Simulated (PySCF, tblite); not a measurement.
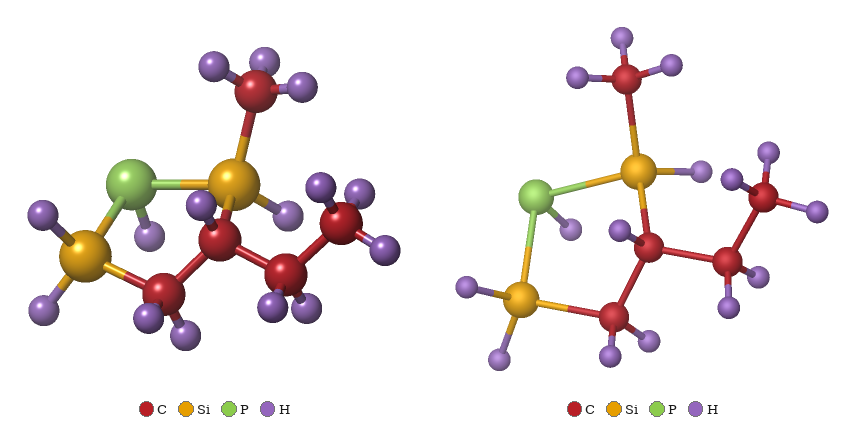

Two views of one molecule.

The geometry was computed by an optimisation with GFN2-xTB. A GFN2-xTB frequency run at this geometry shows a minimum.

**Count the atoms of each element.**

C5H15PSi2, 23 atoms: 5 carbon, 15 hydrogen, 1 phosphorus and 2 silicon.

**Does it have rings?**

Independent rings (smallest set): 1 of 5 members.

**Count the bonded pairs by element.**

11 C–H, 3 C–C, 3 C–Si, 3 Si–H, 2 P–Si, 1 P–H.

More results for the same structure follow; atom numbers are the same in all pictures, views and colours differ.

## Symmetry

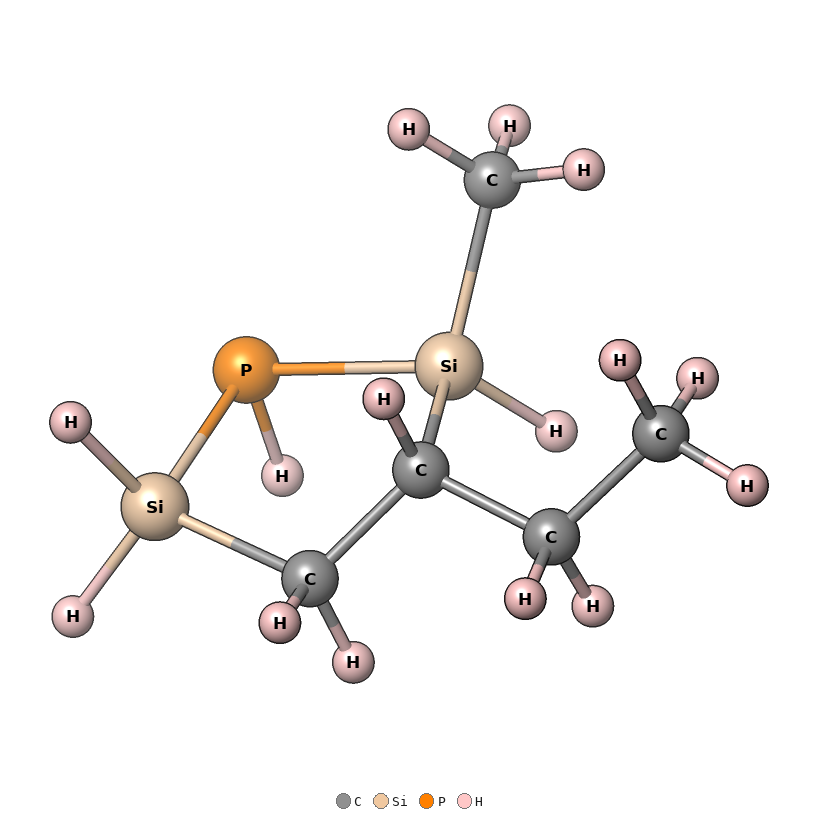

Atoms fade into the background with distance from the viewer. A GFN2-xTB frequency run at this geometry shows a minimum.

**Which symmetry elements does this geometry have?**

It has no symmetry element but the identity, so the point group is C1. The group has 1 operation. The geometry is chiral, and symmetry allows a dipole moment.

## Bond orders

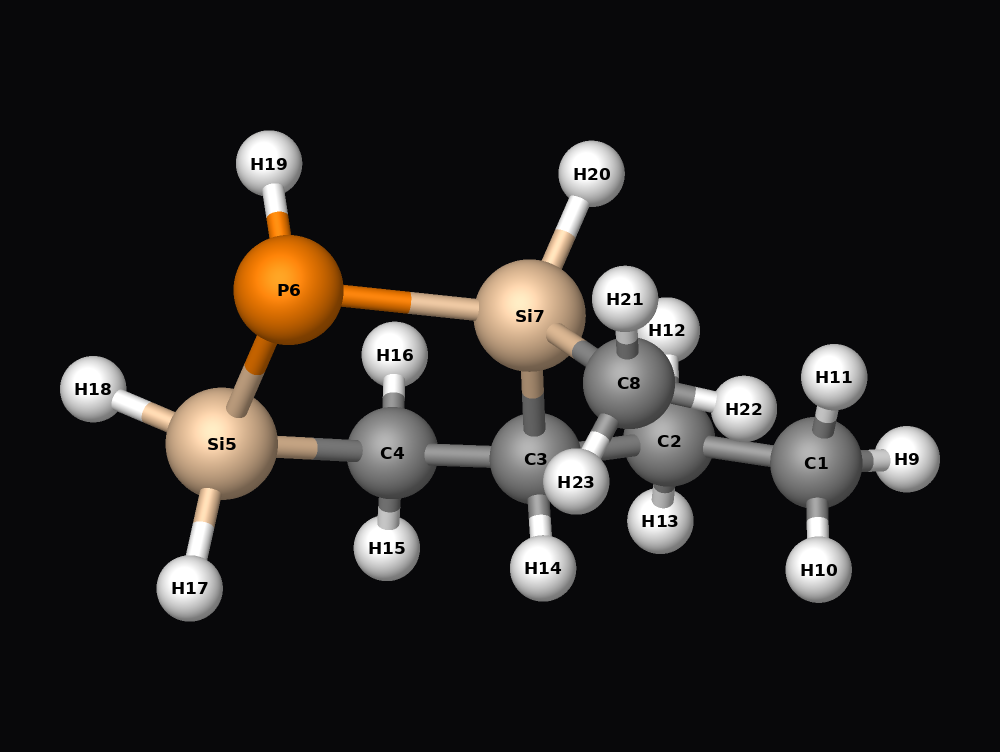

Every bond is drawn as one stick. A GFN2-xTB frequency run at this geometry shows a minimum. Computed with PBE0/pcSseg-1 (PySCF 2.14.0).

List the Mayer bond orders of C1–C2, C2–C3, C3–C4, C3–Si7, C4–Si5, Si5–P6, P6–Si7, Si7–C8 (bonds between heavy atoms, one of each equivalent set).

```csv
bond,Mayer order,length (Å)
C1–C2,1.06,1.522
C2–C3,1.02,1.531
C3–C4,1.02,1.532
C3–Si7,0.85,1.931
C4–Si5,0.90,1.912
Si5–P6,0.96,2.239
P6–Si7,0.97,2.255
Si7–C8,0.97,1.901
```

## Charges

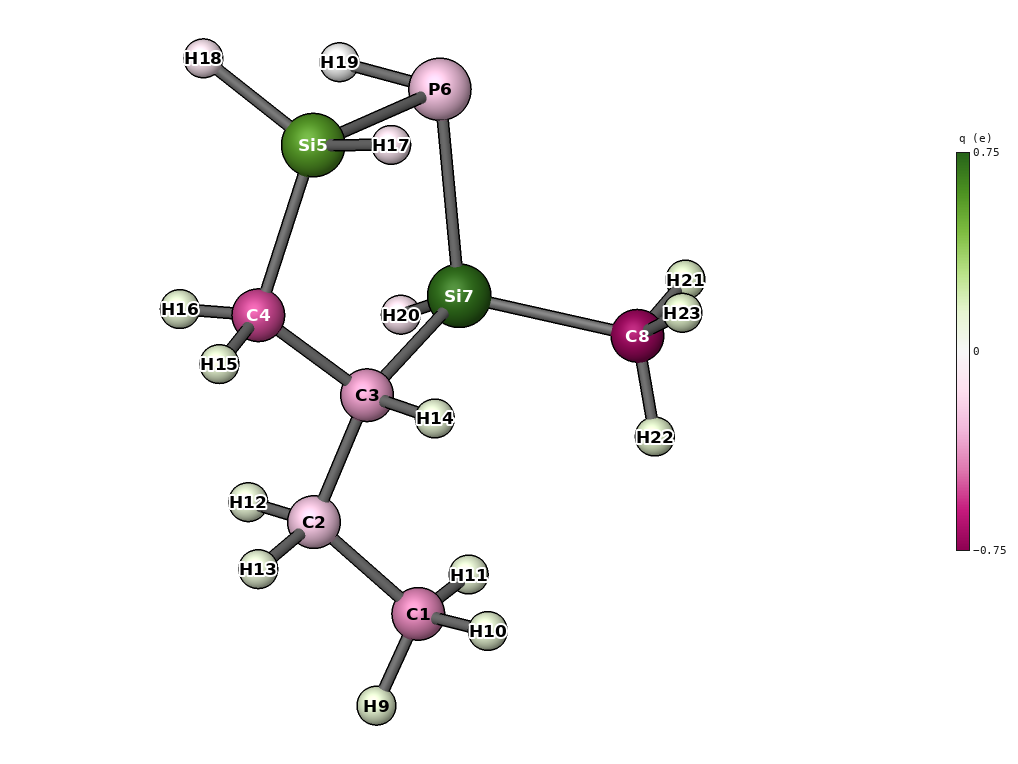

Atoms are coloured by their IAO charges. A GFN2-xTB frequency run at this geometry shows a minimum. Properties computed with PBE0/pcSseg-1, gas phase (PySCF 2.14.0).

**Which atom carries the highest charge (most positive or least negative)?**

Si7 (0.71 e).

**And the lowest?**

C8 (−0.71 e).

Give the IAO charges atom by atom.

| atom | value (e) |
| --- | --- |
| C1 | −0.41 |
| C2 | −0.24 |
| C3 | −0.36 |
| C4 | −0.53 |
| Si5 | 0.58 |
| P6 | −0.26 |
| Si7 | 0.71 |
| C8 | −0.71 |
| H9 | 0.14 |
| H10 | 0.14 |
| H11 | 0.13 |
| H12 | 0.13 |
| H13 | 0.13 |
| H14 | 0.13 |
| H15 | 0.14 |
| H16 | 0.14 |
| H17 | −0.12 |
| H18 | −0.11 |
| H19 | 0.00 |
| H20 | −0.12 |
| H21 | 0.16 |
| H22 | 0.15 |
| H23 | 0.16 |

## Ring current

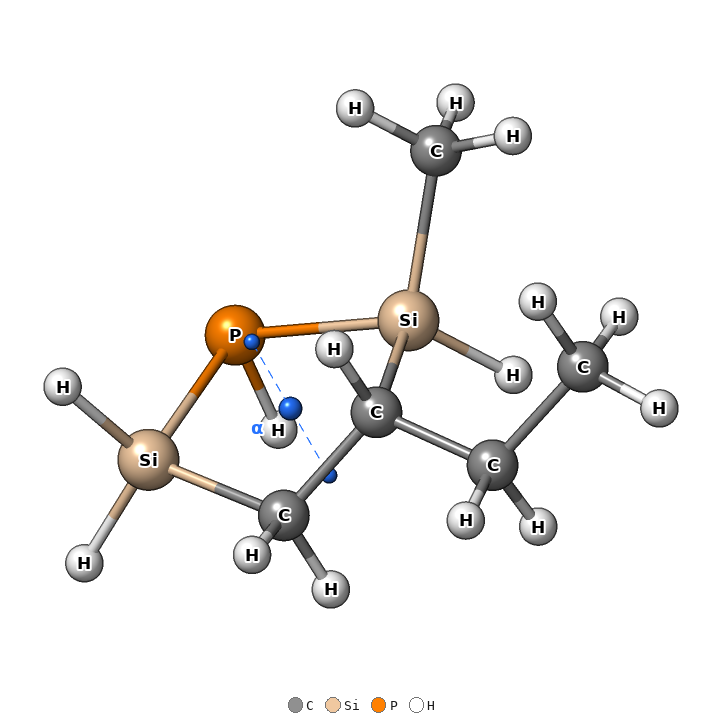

The small points mark where nucleus-independent chemical shifts (NICS) were computed: at the centre of each lettered ring and 1 Å above and below it. A GFN2-xTB frequency run at this geometry shows a minimum. Level of theory: GIAO PBE0/pcSseg-1 NMR shielding, non-relativistic, gas phase (PySCF 2.14.0).

Give NICS(0), NICS(1) and the out-of-plane component NICS(1)zz for each ring (means of the two sides).

```json
{"ring": "α", "members": "C2PSi2", "NICS(0)": "−4.6", "NICS(1)": "−3.9", "NICS(1)zz": "−0.3"}
```

Values in ppm.

**What do the values say about the ring currents?**

Ring α: weak, as in a non-aromatic ring. NICS is one index among several.

The geometry is semi-empirical. Around P, Si such bond lengths and angles can be off by a tenth of an ångström or more and by several degrees, and values that hang on the shape move with them.

Wall times with 23 atoms in the input: PBE0/pcSseg-1 NMR shielding in PySCF, 92 s, on one thread of Arm Neoverse N1. The hosts were shared with other jobs.
